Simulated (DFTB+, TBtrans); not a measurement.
# Benzenedithiol-14 between two carbon chains: one junction, five ways to compute it

The conductance of benzenedithiol-14 between two carbon chains at zero bias, for electrons of each energy, on one geometry, by PBE and DZP basis (SIESTA); PBE and SZP basis (SIESTA); DFTB with the mio parameters (DFTB+); GFN1-xTB (DFTB+); GFN2-xTB (DFTB+). SZ, SZP and DZP are atomic-orbital bases of growing size. Both spins are treated alike.

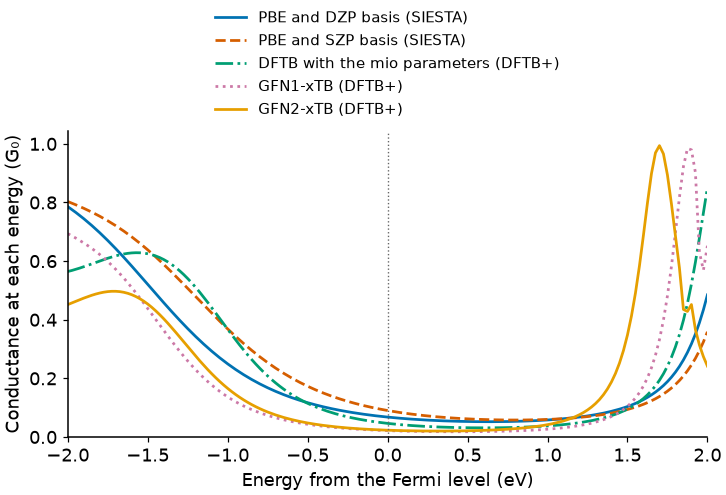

```
                                 run  conductance at the Fermi level (G₀ = 2e²/h)
          PBE and DZP basis (SIESTA)                                       0.0675
          PBE and SZP basis (SIESTA)                                       0.0899
DFTB with the mio parameters (DFTB+)                                       0.0460
                    GFN1-xTB (DFTB+)                                       0.0212
                    GFN2-xTB (DFTB+)                                       0.0227
```

At the Fermi level the largest conductance, 0.0899 G₀ (PBE and SZP basis (SIESTA)), is 4.2 times the smallest, 0.0212 G₀ (GFN1-xTB (DFTB+)). The largest difference from the first one anywhere in the window is 0.83 G₀.

Wall times in the study that this comes from, which may hold more runs than are used here (H2C11S, 28 atoms, k-mesh 1×1×2, transverse mesh 1×1), on shared hosts:

| program | run | level | basis | hardware | wall time |
| --- | --- | --- | --- | --- | --- |
| TBtrans | transmission | PBE | DZP | 2 MPI ranks of Intel Xeon 6975P-C (Granite Rapids) | 3.8 s |
| TBtrans | transmission | PBE | SZP | 2 MPI ranks of Intel Xeon 6975P-C (Granite Rapids) | 1.9 s |
| DFTB+ | – | – | – | 2 threads of Intel Xeon 6975P-C (Granite Rapids) | 2.2 s |
| DFTB+ | whole script | GFN1-xTB | – | 2 threads of Intel Xeon 6975P-C (Granite Rapids) | 0.47 s |
| DFTB+ | whole script | GFN2-xTB | – | 2 threads of Intel Xeon 6975P-C (Granite Rapids) | 0.46 s |

Each time is that of one step. Some steps read the files of earlier runs, which need not all be listed here.
